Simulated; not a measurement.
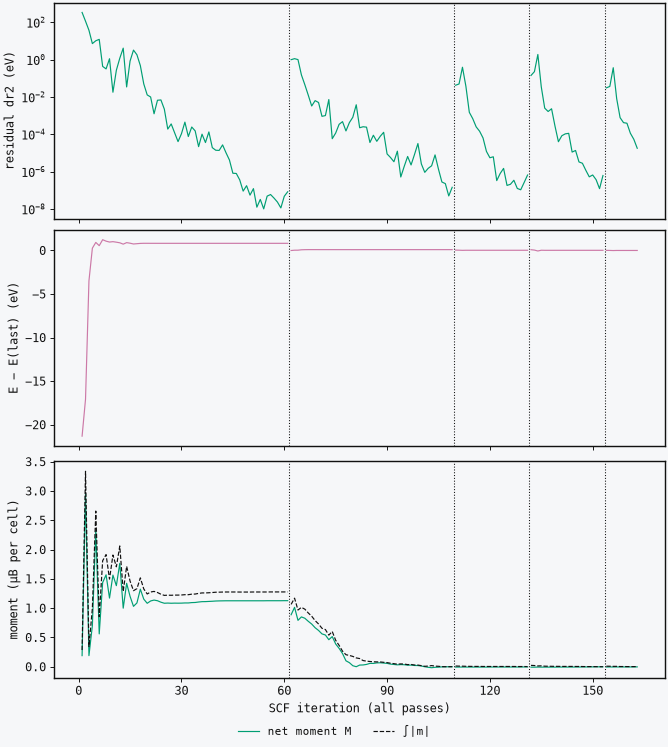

The plot shows the SCF iterations of a calculation: density residual dr2, Harris–Foulkes energy less its last value, magnetic moments. Each stretch between dotted lines is the SCF of one geometry step of a relaxation. dr2 is the charge part; the magnetisation has a residual of its own.

Program: an electronic-structure code.

```
crystal:
  lattice:
    - [-3.82813832, 3.82813832, -3.82813832]
    - [3.82813832, 3.82813832, 3.82813832]
    - [3.82813832, -3.82813832, -3.82813832]
  atoms:
    - { symbol: Ni, position: [0.0066184023, 0.7519486079, 0.2586006438], spin: 2.0 }
    - { symbol: Cu, position: [0.2448918022, 0.9978633638, 0.7482766829] }
    - { symbol: Cu, position: [0.999604046, 0.24679421, 0.7501964408] }
    - { symbol: Cu, position: [0.751983987, 0.5098380315, 0.7576044273] }
    - { symbol: Cu, position: [0.7519187995, 0.0038136551, 0.2490579293] }
    - { symbol: Cu, position: [0.5002354775, 0.4982118128, 0.9967195867] }
    - { symbol: Ru, position: [0.7546032989, 0.2525940696, 0.0043725063] }
    - { symbol: Ru, position: [0.2497734922, 0.7531871937, 0.0011519556] }
    - { symbol: Ag, position: [0.4973994882, 0.0027240275, 0.5000936128] }
    - { symbol: Ag, position: [0.988600754, 0.9959022538, 0.9985857178] }
    - { symbol: Ag, position: [0.2483884414, 0.5007977529, 0.2534375789] }
    - { symbol: Ir, position: [0.245170335, 0.2456619836, 0.4933482927] }
    - { symbol: Ir, position: [0.5066281477, 0.7522844107, 0.75688676] }
    - { symbol: Ir, position: [0.9897333181, 0.4915587847, 0.4945566236] }
    - { symbol: Ir, position: [0.5042821556, 0.2547929337, 0.2507575132] }
    - { symbol: Ir, position: [0.7501173943, 0.7532502412, 0.5053975822] }
  symmetry: { detect: false }
basis:
  ecutwfc: 420
kpoints:
  mp_grid: { grid: [3, 3, 3], shift: [0.0, 0.0, 0.0] }
hamiltonian:
  xc: pbe
scf:
  occupations: { method: gaussian, width: 0.1 }
  lower_state_search: "off"
output:
  forces: true
  stress: true
  eigenvalues: true
  populations: true
magnetization:
  spin_polarized: true
relax:
  adjacent_minimum: "off"
  f_tol: 0.04
  max_steps: 50
  cell: { stress_tol: 0.3 }
```

Command:
```bash
dft run input.yaml --threads 4 --pin off --max-ram 9216MiB --backend cpu --events-out ev --progress --plain --runs-dir out
```

> Did the calculation converge?

It did not finish: the time limit cut it off after 163 iterations in all. There are 5 passes, of 61, 48, 22, 22 and 10 iterations. In pass 5 (steps counted along the axis), the residual first shoots up to about 0.4 at step 156. It is still falling at the last step (down to 1.8 × 10⁻⁵). The program keeps the magnetisation out of the quasi-Newton mixer until iteration 11 and then restarts the mixer with it.

> How do the moments develop?

The net moment goes from 0.2 to 0.0 μB per cell, with excursions between 0.0 and 3.0 on the way, though in an unconverged run this needn't be final.

Run time: the PBE cell relaxation behind this (16 atoms in its input) was stopped at its time limit after 8.3 min of wall time on 4 threads of Intel Xeon Platinum 8259CL (Skylake/Cascade Lake), with a peak memory of 1.8 GiB. The host was shared, so the time is rough. The program was a development build.
